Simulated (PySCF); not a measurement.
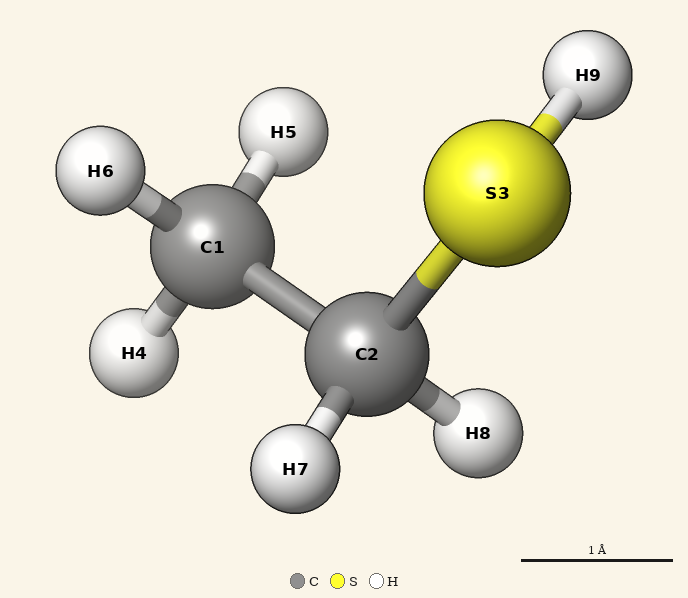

Numbered structure. Computed geometry: PBE0-D3(BJ)/def2-SVP optimisation. No frequency run is at hand to confirm it as a minimum.

Question: How are the neighbours of atom 3 arranged?

Answer: S3 has 2 neighbours (C2 at 1.82, H9 at 1.35 Å); the arrangement is bent.

Question: What is the geometry at C2?

Answer: C2 has 4 neighbours (C1 at 1.52, S3 at 1.82, H7 at 1.10, H8 at 1.10 Å); the arrangement is tetrahedral.

Question: Describe the coordination of atom 1.

Answer: C1 has 4 neighbours (C2 at 1.52, H4 at 1.10, H5 at 1.10, H6 at 1.10 Å); the arrangement is tetrahedral.

Cost: the PBE0-D3(BJ)/def2-SVP geometry optimisation behind this (9 atoms in its input) took 5.9 s of wall time on one thread (processor not recorded).
